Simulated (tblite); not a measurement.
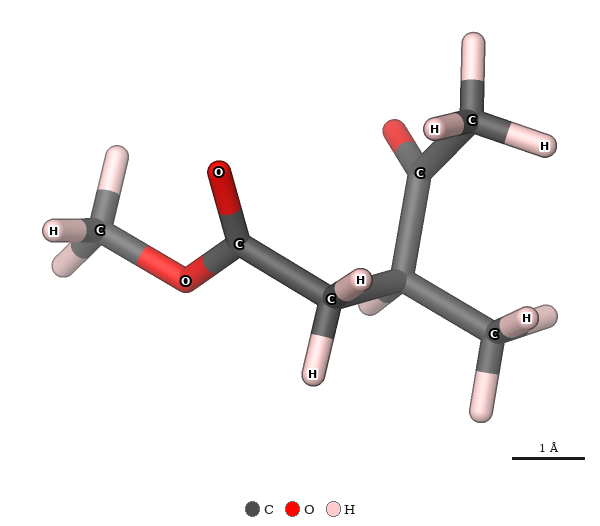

Fig. 1: The starting structure (stick view, seen at a tilt). Bond lengths as drawn: C–C 1.51 to 1.53 Å, C–H 1.08 to 1.11 Å and C–O 1.22 to 1.43 Å.

**Run report: C$_{7}$H$_{12}$O$_{3}$, geometry relaxation (part 1 of 2)**

- system: C$_{7}$H$_{12}$O$_{3}$, SMILES COC(=O)C[C@H](C)C(C)=O
- method: GFN2-xTB geometry optimisation, gas phase (tblite 0.8.0)

The program's output:
```
step      E/eV     max force
  0    -906.29041    2.766
  1    -906.33432    3.041
  2    -906.39756    0.396
  3    -906.40341    0.233
  4    -906.41219    0.227
  5    -906.41572    0.318
  6    -906.41865    0.106
  7    -906.42013    0.082
  8    -906.42108    0.070
  9    -906.42169    0.075
 10    -906.42238    0.070
 11    -906.42316    0.083
 12    -906.42414    0.101
 13    -906.42513    0.085
 14    -906.42600    0.064
 15    -906.42674    0.073
 16    -906.42738    0.077
 17    -906.42788    0.056
 18    -906.42824    0.042
 19    -906.42850    0.036
 20    -906.42850    0.036
 21    -906.42860    0.026
 22    -906.42880    0.054
 23    -906.42889    0.036
 24    -906.42901    0.052
 25    -906.42926    0.063
 26    -906.42942    0.041
 27    -906.42963    0.028
 28    -906.42985    0.052
 29    -906.43012    0.086
 30    -906.43043    0.065
 31    -906.43079    0.045
 32    -906.43111    0.048
 33    -906.43154    0.074
 34    -906.43200    0.078
 35    -906.43241    0.054
 36    -906.43277    0.038
 37    -906.43313    0.057
 38    -906.43355    0.077
 39    -906.43404    0.076
 40    -906.43456    0.058
 41    -906.43503    0.046
 42    -906.43543    0.049
 43    -906.43582    0.067
 44    -906.43625    0.077
 45    -906.43672    0.070
 46    -906.43718    0.049
 47    -906.43758    0.045
 48    -906.43796    0.049
 49    -906.43834    0.060
 50    -906.43871    0.052
 51    -906.43902    0.039
 52    -906.43931    0.046
 53    -906.43962    0.065
 54    -906.43998    0.075
 55    -906.44035    0.056
 56    -906.44068    0.045
 57    -906.44100    0.048
 58    -906.44137    0.057
 59    -906.44181    0.055
 60    -906.44222    0.051
 61    -906.44270    0.053
 62    -906.44335    0.075
 63    -906.44422    0.099
 64    -906.44518    0.088
 65    -906.44595    0.069
 66    -906.44641    0.057
 67    -906.44684    0.087
 68    -906.44727    0.072
 69    -906.44802    0.052
 70    -906.44837    0.051
 71    -906.44919    0.072
 72    -906.45006    0.100
 73    -906.45109    0.088
 74    -906.45182    0.058
 75    -906.45222    0.041
 76    -906.45243    0.053
 77    -906.45273    0.042
 78    -906.45301    0.034
 79    -906.45319    0.032
 80    -906.45343    0.042
 81    -906.45366    0.039
 82    -906.45390    0.032
 83    -906.45410    0.031
 84    -906.45428    0.028
 85    -906.45445    0.053
 86    -906.45461    0.056
 87    -906.45477    0.028
 88    -906.45497    0.032
 89    -906.45511    0.038
 90    -906.45526    0.035
 91    -906.45541    0.026
 92    -906.45559    0.038
 93    -906.45581    0.034
 94    -906.45604    0.068
 95    -906.45625    0.037
 96    -906.45644    0.034
 97    -906.45659    0.024
 98    -906.45670    0.022
 99    -906.45684    0.024
100    -906.45696    0.023
101    -906.45709    0.025
102    -906.45724    0.028
103    -906.45745    0.035
104    -906.45775    0.039
105    -906.45811    0.049
106    -906.45848    0.051
107    -906.45882    0.052
108    -906.45921    0.051
109    -906.45965    0.096
110    -906.46024    0.095
111    -906.46075    0.059
112    -906.46113    0.030
113    -906.46123    0.031
114    -906.46148    0.031
115    -906.46159    0.028
116    -906.46169    0.026
117    -906.46176    0.021
118    -906.46186    0.020
119    -906.46194    0.017
120    -906.46199    0.016
121    -906.46204    0.013
122    -906.46209    0.014
123    -906.46214    0.016
124    -906.46220    0.021
125    -906.46228    0.026
126    -906.46240    0.029
127    -906.46259    0.027
128    -906.46283    0.035
129    -906.46311    0.041
130    -906.46341    0.051
131    -906.46373    0.044
132    -906.46408    0.039
133    -906.46439    0.031
134    -906.46461    0.035
135    -906.46470    0.056
136    -906.46482    0.024
137    -906.46487    0.015
138    -906.46492    0.008
139    -906.46494    0.013
140    -906.46496    0.007
141    -906.46497    0.006
142    -906.46498    0.009
143    -906.46498    0.007
144    -906.46499    0.006
145    -906.46500    0.009
146    -906.46501    0.010
147    -906.46503    0.010
148    -906.46504    0.007
149    -906.46505    0.006
150    -906.46506    0.007
151    -906.46507    0.010
152    -906.46508    0.008
153    -906.46509    0.007
154    -906.46510    0.006
155    -906.46511    0.008
156    -906.46512    0.008
157    -906.46512    0.007
158    -906.46513    0.005
159    -906.46514    0.006
160    -906.46515    0.008
161    -906.46516    0.007
162    -906.46517    0.007
163    -906.46518    0.008
164    -906.46519    0.007
165    -906.46520    0.007
166    -906.46522    0.009
167    -906.46523    0.010
168    -906.46525    0.009
169    -906.46525    0.005
170    -906.46526    0.003
```

Trajectory as extended XYZ (Å, eV, eV/Å), 12 frames, from step=0 to step=170:
```
22
Properties=species:S:1:pos:R:3:forces:R:3 step=0 energy=-906.29041
C     3.4346    0.3656   -0.4832   -0.2670   0.2530   0.4340
O     2.2876   -0.3759   -0.0514   -0.0190   0.3500  -0.7530
C     1.2496   -0.3460   -0.8971   -0.2090   1.1000  -1.6700
O     1.2177    0.2331   -1.9921    0.3870  -1.2190   2.4520
C     0.0644   -1.0990   -0.3266   -0.0590  -0.2290  -0.9080
C    -0.6154   -0.3219    0.7903    0.3060   0.3460   0.7640
C    -1.8141   -1.0748    1.3390   -0.6620  -0.2940   0.2940
C    -0.9951    1.0929    0.3610    0.4420   1.1780   0.2020
C    -2.0687    1.2529   -0.6890   -0.0200   0.4610   0.1810
O    -0.4515    2.0682    0.8608   -0.5360  -1.1910  -0.4750
H     4.1986    0.2901    0.2831   -0.0680  -0.1480   0.2040
H     3.1606    1.4209   -0.6044    0.0300  -0.1940  -0.1470
H     3.8141   -0.0451   -1.4056    0.0390  -0.0310  -0.4090
H    -0.6276   -1.2985   -1.1588    0.0290   0.1940   0.2030
H     0.4127   -2.0678    0.0160    0.0870  -0.1040   0.3460
H     0.1045   -0.1982    1.6281   -0.1480  -0.0250  -0.3870
H    -1.5008   -2.0216    1.7983   -0.0230   0.2800  -0.1530
H    -2.5433   -1.3129    0.5566    0.1970   0.0800   0.1220
H    -2.3300   -0.4860    2.1157    0.2560  -0.1880  -0.3230
H    -3.0303    0.9207   -0.2915    0.1720  -0.0820  -0.1150
H    -1.8186    0.7056   -1.5885   -0.0030  -0.1930  -0.0170
H    -2.1594    2.3170   -0.9532    0.0670  -0.3430   0.1530
22
Properties=species:S:1:pos:R:3:forces:R:3 step=15 energy=-906.42674
C     3.4158    0.3734   -0.4806   -0.0200  -0.0160  -0.0080
O     2.2641   -0.3578   -0.0784   -0.0030   0.0180   0.0170
C     1.2205   -0.3237   -0.9089    0.0210  -0.0240  -0.0130
O     1.2213    0.2499   -1.9662   -0.0500  -0.0190   0.0490
C     0.0487   -1.0977   -0.3403    0.0490  -0.0090  -0.0230
C    -0.6104   -0.3104    0.8055   -0.0100  -0.0230  -0.0300
C    -1.8239   -1.0728    1.3348   -0.0160  -0.0020   0.0140
C    -0.9727    1.1056    0.3643    0.0090   0.0170  -0.0170
C    -2.0459    1.2431   -0.6788    0.0010   0.0140  -0.0210
O    -0.4166    2.0585    0.8490    0.0160  -0.0030  -0.0050
H     4.1455    0.2539    0.3164   -0.0170   0.0090  -0.0120
H     3.1638    1.4267   -0.6200    0.0040  -0.0210   0.0070
H     3.8025   -0.0277   -1.4203    0.0040   0.0280   0.0090
H    -0.6587   -1.2923   -1.1465   -0.0350   0.0190   0.0290
H     0.4051   -2.0469    0.0628    0.0390   0.0100  -0.0430
H     0.1289   -0.2014    1.6068   -0.0220  -0.0140   0.0130
H    -1.5042   -2.0135    1.7772    0.0030   0.0030   0.0130
H    -2.5290   -1.2974    0.5385    0.0140   0.0160  -0.0180
H    -2.3325   -0.4898    2.0980   -0.0100   0.0080   0.0310
H    -2.9931    0.8755   -0.2903    0.0190  -0.0170  -0.0100
H    -1.7867    0.6742   -1.5677    0.0150  -0.0200   0.0150
H    -2.1530    2.2900   -0.9478   -0.0120   0.0270   0.0040
22
Properties=species:S:1:pos:R:3:forces:R:3 step=30 energy=-906.43043
C     3.4066    0.3804   -0.4825   -0.0170   0.0020  -0.0010
O     2.2608   -0.3610   -0.0834   -0.0070  -0.0110  -0.0410
C     1.2127   -0.3243   -0.9083   -0.0310   0.0030   0.0570
O     1.1987    0.2642   -1.9563   -0.0120   0.0000  -0.0180
C     0.0480   -1.1074   -0.3366    0.0200   0.0100  -0.0100
C    -0.6098   -0.3208    0.8116   -0.0140  -0.0090  -0.0120
C    -1.8317   -1.0696    1.3419   -0.0040  -0.0030  -0.0070
C    -0.9551    1.0975    0.3572   -0.0140   0.0090  -0.0020
C    -2.0292    1.2412   -0.6850    0.0000  -0.0080  -0.0090
O    -0.3825    2.0457    0.8309    0.0230   0.0190   0.0000
H     4.1344    0.2603    0.3156    0.0100   0.0100  -0.0130
H     3.1466    1.4323   -0.6129   -0.0030   0.0040   0.0080
H     3.7995   -0.0058   -1.4262   -0.0160   0.0030   0.0290
H    -0.6755   -1.2909   -1.1310    0.0210  -0.0230  -0.0110
H     0.4207   -2.0591    0.0454   -0.0320   0.0180   0.0180
H     0.1209   -0.2127    1.6200    0.0240  -0.0130  -0.0040
H    -1.5201   -2.0126    1.7864   -0.0110   0.0160   0.0010
H    -2.5370   -1.2873    0.5436    0.0060   0.0010   0.0000
H    -2.3355   -0.4798    2.1046    0.0120  -0.0100  -0.0030
H    -2.9726    0.8551   -0.3059    0.0090  -0.0090  -0.0010
H    -1.7607    0.6839   -1.5788    0.0220   0.0010   0.0010
H    -2.1496    2.2903   -0.9430    0.0140  -0.0070   0.0170
22
Properties=species:S:1:pos:R:3:forces:R:3 step=46 energy=-906.43718
C     3.3567    0.4152   -0.4907    0.0220   0.0050  -0.0080
O     2.2510   -0.3902   -0.1052   -0.0200   0.0250  -0.0350
C     1.1793   -0.3367   -0.8957   -0.0290  -0.0380   0.0090
O     1.1197    0.3008   -1.9136    0.0120  -0.0050  -0.0280
C     0.0381   -1.1509   -0.3229   -0.0070  -0.0070  -0.0010
C    -0.6125   -0.3481    0.8188   -0.0050  -0.0090   0.0170
C    -1.8534   -1.0579    1.3551   -0.0060  -0.0050   0.0010
C    -0.8987    1.0777    0.3444    0.0000   0.0000   0.0130
C    -1.9648    1.2446   -0.7007    0.0140  -0.0200   0.0060
O    -0.2655    2.0031    0.7852   -0.0170   0.0250   0.0090
H     4.0999    0.3009    0.2925    0.0300   0.0040   0.0240
H     3.0525    1.4591   -0.5836   -0.0310  -0.0020   0.0180
H     3.7555    0.0791   -1.4496   -0.0060  -0.0140  -0.0140
H    -0.6845   -1.3506   -1.1136   -0.0130  -0.0030  -0.0060
H     0.4189   -2.0938    0.0701    0.0120   0.0150   0.0060
H     0.1227   -0.2606    1.6253    0.0120   0.0160   0.0290
H    -1.5662   -2.0031    1.8110   -0.0110   0.0040  -0.0110
H    -2.5676   -1.2655    0.5621    0.0160  -0.0060  -0.0040
H    -2.3389   -0.4474    2.1135    0.0060  -0.0010  -0.0090
H    -2.8967    0.7862   -0.3807    0.0100   0.0100  -0.0060
H    -1.6322    0.7554   -1.6143   -0.0060   0.0410  -0.0150
H    -2.1237    2.3018   -0.8998    0.0180  -0.0350   0.0050
22
Properties=species:S:1:pos:R:3:forces:R:3 step=61 energy=-906.44270
C     3.3080    0.4486   -0.5060   -0.0100  -0.0190   0.0020
O     2.2317   -0.4019   -0.1347   -0.0360   0.0180   0.0350
C     1.1488   -0.3690   -0.9095    0.0030  -0.0330  -0.0220
O     1.0679    0.2544   -1.9351   -0.0060   0.0030  -0.0080
C     0.0281   -1.1835   -0.3001    0.0060   0.0100   0.0060
C    -0.6035   -0.3628    0.8410   -0.0010   0.0050  -0.0090
C    -1.8650   -1.0485    1.3606    0.0130   0.0080   0.0060
C    -0.8601    1.0662    0.3596    0.0100  -0.0080  -0.0210
C    -1.8916    1.2488   -0.7163   -0.0090   0.0010   0.0100
O    -0.2271    1.9864    0.8129   -0.0110  -0.0080   0.0270
H     4.0601    0.3250    0.2686    0.0300   0.0350  -0.0270
H     2.9642    1.4836   -0.5544    0.0160  -0.0050   0.0100
H     3.7027    0.1590   -1.4815    0.0070  -0.0030  -0.0080
H    -0.7152   -1.4044   -1.0668    0.0370  -0.0070   0.0080
H     0.4335   -2.1096    0.1080   -0.0270  -0.0050  -0.0300
H     0.1305   -0.2864    1.6510   -0.0260  -0.0030   0.0050
H    -1.6021   -1.9969    1.8240   -0.0130  -0.0030  -0.0140
H    -2.5629   -1.2450    0.5498   -0.0010  -0.0160   0.0440
H    -2.3554   -0.4286    2.1077    0.0010   0.0070  -0.0100
H    -2.8118    0.7261   -0.4753   -0.0180  -0.0020   0.0060
H    -1.5010    0.8484   -1.6507    0.0410   0.0250   0.0180
H    -2.0903    2.3093   -0.8453   -0.0070   0.0000  -0.0290
```

The GFN2-xTB geometry optimisation behind this (22 atoms in its input) needed 2.5 s of wall time on one thread of Intel Xeon Platinum 8175M. The host was shared, so the time is rough.
